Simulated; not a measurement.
# Layer-resolved density of states of Cl/Al(100)

The density of states of Cl/Al(100), projected onto the atoms of each layer (PBE, 6 × 6 k-points in the plane). Symbols along the top name the layers, the dashed line is the Fermi level. The brightest or darkest 1 % of values share one colour.

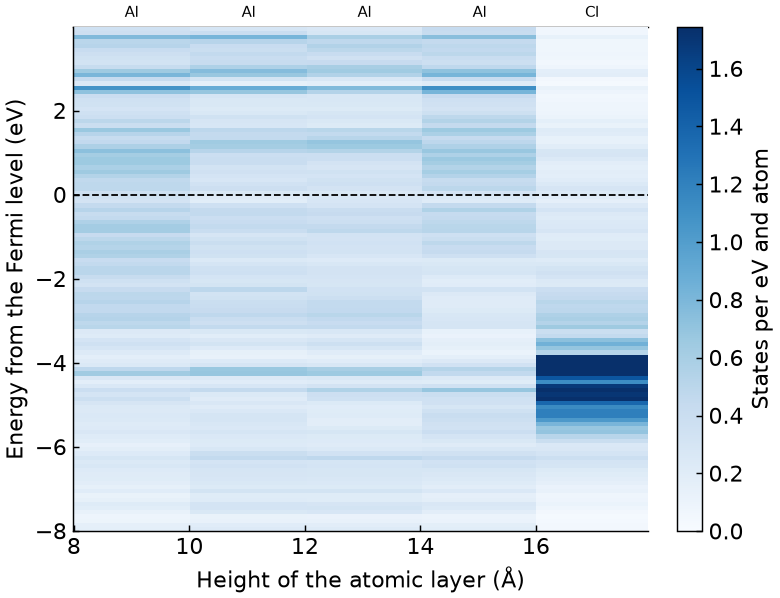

The filled Cl states in this window gather around −4.3 eV: 56 % of them lie within 0.75 eV of it. Within 1 eV of the Fermi level the Al layer at 9.0 Å has the most states, 0.51 per eV and atom, and the Cl layer at 17.0 Å the fewest, 0.23. There is one Cl atom to 16.4 Å² of surface. Cl sits on the upper face alone, in hollows; whether it would rather sit elsewhere isn't told here. The lower face is bare.

Values given without a source come from calculations.

Run time: 2 min on 2 threads of Arm Neoverse V1, shared host (relaxation of atoms and DOS, PBE, Al8Cl, 18 atoms, k-mesh 6×6×1, cutoff 420 eV).
